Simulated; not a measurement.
**Geometry relaxation of SiH3F3 (part 1 of 2)**

System: SiH3F3.
Method: RKS BLYP-D4/def2-SVP.

The input holds or restrains some coordinates. It belongs to a series of runs on one base structure; here: pulled along the bonds that form and break, towards end B. Figures and captions count atoms from 1; the log counts them from 0 in places.

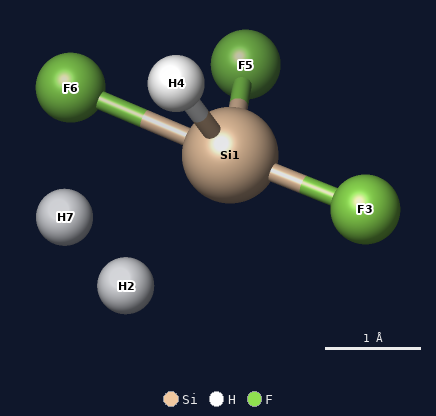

Figure 1. The structure as given in the input (ball-and-stick view, seen at a tilt; atoms are numbered from 1 in the order of the input).

**Results in brief**

| quantity | value |
| --- | --- |
| outcome | converged under the restraints of the input |
| total energy | −16071.2939 eV |
| mean-field energy | −16071.0666 eV |
| largest force (length of the vector) at the end, held atoms and coordinates included | 1.862 eV/Å |
| hardware | 1 thread of AMD EPYC (Zen 5), 32 GiB of memory available, shared host |
| wall time | 12 s |
| peak memory | 0.14 GiB |

**Input file**
```yaml
crystal:
  periodic: [false, false, false]
  atoms:
    - { symbol: Si, position_ang: [0.0, 0.0, 0.0] }
    - { symbol: H, position_ang: [0.0, 0.0, 1.81] }
    - { symbol: F, position_ang: [1.4994, 0.0, -0.5295] }
    - { symbol: H, position_ang: [-0.6877, 1.1914, -0.4862] }
    - { symbol: F, position_ang: [-0.7489, -1.2974, -0.5295] }
    - { symbol: F, position_ang: [-1.7936, 0.0, 0.596] }
    - { symbol: H, position_ang: [-0.9735, 0.0, 1.693] }
basis:
  gaussian: { orbitals: def2-SVP }
hamiltonian:
  xc: blyp
  dispersion: d4
relax:
  f_tol: 0.15
  max_steps: 25
  restrain:
    - { distance: [0, 5], at: 1.59, k: 30.0 }
    - { distance: [6, 1], at: 0.66, k: 30.0 }
    - { distance: [0, 1], at: 2.66, k: 30.0 }
    - { distance: [6, 5], at: 2.12, k: 30.0 }
output:
  orbitals: {}
```

Launched with:
```bash
dft run input.yaml --threads 1 --pin off --max-ram 2048MiB --backend cpu --events-out ev --progress --plain --runs-dir out
```

**Log**
```
The last accepted step is kept in [file] (removed where the run ends without a failure and the disk answers)
Engine: dft, x86_64-unknown-linux-gnu
Functional definition: BLYP
  parameter beta = 0.0042
  parameter a = 0.04918
  parameter b = 0.132
  parameter c = 0.2533
  parameter d = 0.349
  exchange = b88_x(beta = beta)
  correlation = lyp_c(a = a, b = b, c = c, d = d)
814 factors; their error is unknown
mean field evaluation 1: about -16061.7491 eV, gradient 5.8e1 eV
mean field evaluation 2: about -16003.9862 eV, gradient 1.8e2 eV
mean field evaluation 4: about -16066.9558 eV, gradient 1.1e1 eV
mean field evaluation 8: about -16067.1567 eV, gradient 2.7e-1 eV
mean field evaluation 16: about -16067.1002 eV, gradient 2.3e-4 eV
mean field -16067.10015273 eV, -590.4550399411 hartree, gradient 3.8e-5 eV, S^2 0.000000; 0 other end points of the search recorded, 0 dependent functions left out
the calculation of the forces begins
reference -16067.10041581 eV, -590.4550496091 hartree; 22, 22 occupied and 53, 53 virtual orbitals, 814 factors
relax step   1: F+E_penalty+E_count = -16067.33108222 eV  Δ(F+E_penalty+E_count) = +0.000e0 eV  max|allowed force component| = 3.920e0 eV/Å  E_restraint = 22.17375097 eV  max|allowed force component, restraints' pulls added| = 2.413e1 eV/Å  Δτ_max = 0.0000 Å  (27 SCF iters, accepted)
  distance Si 0 - F 5 = 1.8900 Å
  distance H 6 - H 1 = 0.9805 Å
  distance Si 0 - H 1 = 1.8100 Å
  distance H 6 - F 5 = 1.3697 Å
these checks for a lower state are left out or cut short: starts, cluster_reference, orbital_swaps, neighbouring_geometries, increment
814 factors; their error is unknown
mean field -16067.37890734 eV, -590.4652839842 hartree, gradient 2.4e-5 eV, S^2 0.000000; 0 other end points of the search recorded, 0 dependent functions left out
[... from here on the field's lines of each further geometry are left out, up to the last ...]
relax step   2: F+E_penalty+E_count = -16067.60999641 eV  Δ(F+E_penalty+E_count) = -2.789e-1 eV  max|allowed force component| = 3.685e0 eV/Å  E_restraint = 9.24566269 eV  max|allowed force component, restraints' pulls added| = 1.468e1 eV/Å  Δτ_max = 0.1949 Å  (33 SCF iters, accepted)
relax step   3: F+E_penalty+E_count = -16068.28032192 eV  Δ(F+E_penalty+E_count) = -6.703e-1 eV  max|allowed force component| = 3.174e0 eV/Å  E_restraint = 1.72887273 eV  max|allowed force component, restraints' pulls added| = 7.435e0 eV/Å  Δτ_max = 0.1949 Å  (33 SCF iters, accepted)
relax step   4: F+E_penalty+E_count = -16069.46005269 eV  Δ(F+E_penalty+E_count) = -1.180e0 eV  max|allowed force component| = 2.704e0 eV/Å  E_restraint = 0.05195691 eV  max|allowed force component, restraints' pulls added| = 1.682e0 eV/Å  Δτ_max = 0.1946 Å  (32 SCF iters, accepted)
relax step   5: F+E_penalty+E_count = -16070.11982520 eV  Δ(F+E_penalty+E_count) = -6.598e-1 eV  max|allowed force component| = 2.058e0 eV/Å  E_restraint = 0.09059492 eV  max|allowed force component, restraints' pulls added| = 1.416e0 eV/Å  Δτ_max = 0.1907 Å  (33 SCF iters, accepted)
relax step   6: F+E_penalty+E_count = -16070.60327439 eV  Δ(F+E_penalty+E_count) = -4.834e-1 eV  max|allowed force component| = 1.712e0 eV/Å  E_restraint = 0.10368548 eV  max|allowed force component, restraints' pulls added| = 1.137e0 eV/Å  Δτ_max = 0.2000 Å  (31 SCF iters, accepted)
relax step   7: F+E_penalty+E_count = -16070.97600516 eV  Δ(F+E_penalty+E_count) = -3.727e-1 eV  max|allowed force component| = 1.190e0 eV/Å  E_restraint = 0.10997228 eV  max|allowed force component, restraints' pulls added| = 1.397e0 eV/Å  Δτ_max = 0.1949 Å  (33 SCF iters, accepted)
relax step   8: F+E_penalty+E_count = -16071.11580676 eV  Δ(F+E_penalty+E_count) = -1.398e-1 eV  max|allowed force component| = 1.289e0 eV/Å  E_restraint = 0.09546981 eV  max|allowed force component, restraints' pulls added| = 9.984e-1 eV/Å  Δτ_max = 0.2000 Å  (33 SCF iters, accepted)
relax step   9: F+E_penalty+E_count = -16071.19687379 eV  Δ(F+E_penalty+E_count) = -8.107e-2 eV  max|allowed force component| = 1.737e0 eV/Å  E_restraint = 0.06110728 eV  max|allowed force component, restraints' pulls added| = 3.402e-1 eV/Å  Δτ_max = 0.2000 Å  (32 SCF iters, accepted)
relax step  10: F+E_penalty+E_count = -16071.21507782 eV  Δ(F+E_penalty+E_count) = -1.820e-2 eV  max|allowed force component| = 1.787e0 eV/Å  E_restraint = 0.05889504 eV  max|allowed force component, restraints' pulls added| = 7.427e-2 eV/Å  Δτ_max = 0.1090 Å  (27 SCF iters, accepted)
relax step  11: F+E_penalty+E_count = -16071.27171295 eV  Δ(F+E_penalty+E_count) = -5.664e-2 eV  max|allowed force component| = 1.562e0 eV/Å  E_restraint = 0.10779848 eV  max|allowed force component, restraints' pulls added| = 8.452e-1 eV/Å  Δτ_max = 0.1951 Å  (33 SCF iters, accepted)
relax step  12: F+E_penalty+E_count = -16071.28727343 eV  Δ(F+E_penalty+E_count) = -1.556e-2 eV  max|allowed force component| = 1.747e0 eV/Å  E_restraint = 0.05963560 eV  max|allowed force component, restraints' pulls added| = 1.270e-1 eV/Å  Δτ_max = 0.1987 Å  (27 SCF iters, accepted)
relax step  13: F+E_penalty+E_count = -16071.33091444 eV  Δ(F+E_penalty+E_count) = -4.364e-2 eV  max|allowed force component| = 6.451e-1 eV/Å  E_restraint = 0.14324298 eV  max|allowed force component, restraints' pulls added| = 1.936e0 eV/Å  Δτ_max = 0.1930 Å  (26 SCF iters, rejected (line search))
relax step  14: F+E_penalty+E_count = -16071.29911832 eV  Δ(F+E_penalty+E_count) = -1.184e-2 eV  max|allowed force component| = 1.588e0 eV/Å  E_restraint = 0.06727596 eV  max|allowed force component, restraints' pulls added| = 1.929e-1 eV/Å  Δτ_max = 0.0806 Å  (27 SCF iters, accepted)
the calculation of the forces begins
reference -16071.06657686 eV, -590.6008033394 hartree; 22, 22 occupied and 53, 53 virtual orbitals, 814 factors
relax step  15: F+E_penalty+E_count = -16071.29362615 eV  Δ(F+E_penalty+E_count) = +5.492e-3 eV  max|allowed force component| = 1.655e0 eV/Å  E_restraint = 0.05934920 eV  max|allowed force component, restraints' pulls added| = 1.436e-2 eV/Å  Δτ_max = 0.0444 Å  (27 SCF iters, accepted)
  distance Si 0 - F 5 = 1.6074 Å
  distance H 6 - H 1 = 0.7190 Å
  distance Si 0 - H 1 = 2.6686 Å
  distance H 6 - F 5 = 2.1299 Å
814 factors; their error is unknown
mean field evaluation 128: about -16066.6593 eV, gradient 5.4e1 eV
```

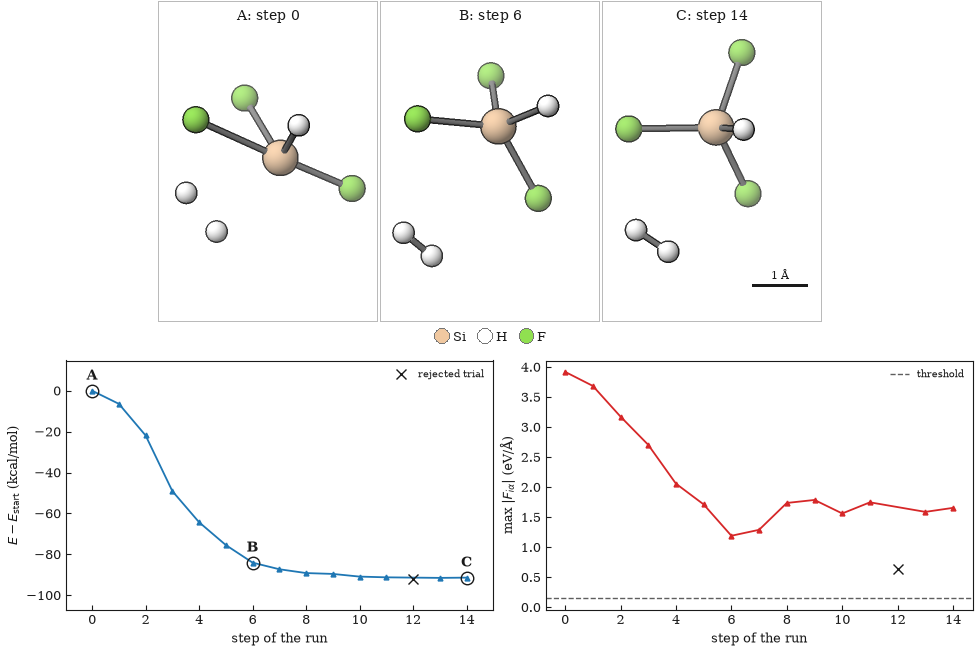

Figure 2. Frames of the restrained relaxation (ball-and-stick view, seen at a tilt) above the curves, on which the letters mark them (the first geometry is step 0 here and step 1 in the log).

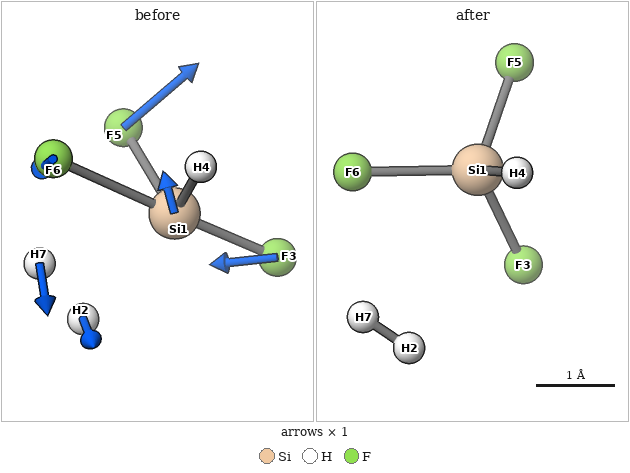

Figure 3. Before (left) and after (right) the restrained relaxation, at one scale (ball-and-stick view, seen at a tilt). The blue arrows give the displacements, at true length. The largest move after the best rigid fit is that of F5, 1.30 Å. By element the largest moves are F 1.30 Å, H 0.85 Å, Si 0.58 Å. Among the contacts that change: Si1–F6 1.890 → 1.607 Å, H2–H7 0.981 → 0.719 Å, Si1–F3 1.590 → 1.618 Å, Si1–H4 1.459 → 1.473 Å. New bonds form: H2–H7 (0.98 → 0.72 Å). Among the angles that change: F3–Si1–F6 178.9° → 109.2°, H4–Si1–F6 70.0° → 112.1°, F5–Si1–F6 70.0° → 106.9°. The energy falls by 91.4 kcal/mol in 14 geometry steps. The largest force component goes from 3.9 to 1.7 eV/Å. The line search rejected the trial step at point 12 (counted from 0) and went back. (Atoms are counted from 1 in the order of the input.)

```
mean field -16071.06631941 eV, -590.6007938782 hartree, gradient 1.4e-5 eV, S^2 0.000000; 1 other end points of the search recorded, 0 dependent functions left out
the calculation of the forces begins
reference -16071.06657686 eV, -590.6008033394 hartree; 22, 22 occupied and 53, 53 virtual orbitals, 814 factors
Total energy: -16071.29388360 eV, -590.6091567082 hartree
Atom 0 at    -0.426754    -0.210199    -0.328225 Å, force     0.328014     0.064188    -0.574717 eV/Å
Atom 1 at     0.042767     0.765052     2.111027 Å, force     1.655117     0.844523     0.112523 eV/Å
Atom 2 at     1.018879    -0.750600     0.156010 Å, force    -0.000938     0.000875     0.002372 eV/Å
Atom 3 at    -0.446160     1.256661    -0.457650 Å, force    -0.003764     0.006140     0.009398 eV/Å
Atom 4 at    -0.729408    -0.883769    -1.769713 Å, force    -0.002295     0.000697    -0.000505 eV/Å
Atom 5 at    -1.556579    -0.744277     0.682644 Å, force    -0.493656    -0.333243     0.128134 eV/Å
Atom 6 at    -0.607045     0.461132     2.159707 Å, force    -1.482477    -0.583180     0.322794 eV/Å
Dipole moment:    -0.015707     0.293203     0.044696 e Å
```

**Trajectory as extended XYZ (Å, eV, eV/Å), 15 frames, from step=1 to step=15**
```
7
Properties=species:S:1:pos:R:3:forces:R:3 step=1 energy=-16067.33108
Si    0.0000    0.0000    0.0000   -3.4568   1.3633  -0.0023
H     0.0000    0.0000    1.8100    0.6303  -0.1082  -0.2251
F     1.4994    0.0000   -0.5295    1.3839  -0.3764   0.3689
H    -0.6877    1.1914   -0.4862    1.3823   1.1761  -0.5190
F    -0.7489   -1.2974   -0.5295    2.1385  -3.3707  -2.1026
F    -1.7936    0.0000    0.5960   -1.6141   1.2167   3.9196
H    -0.9735    0.0000    1.6930   -0.4641   0.0992  -1.4395
```
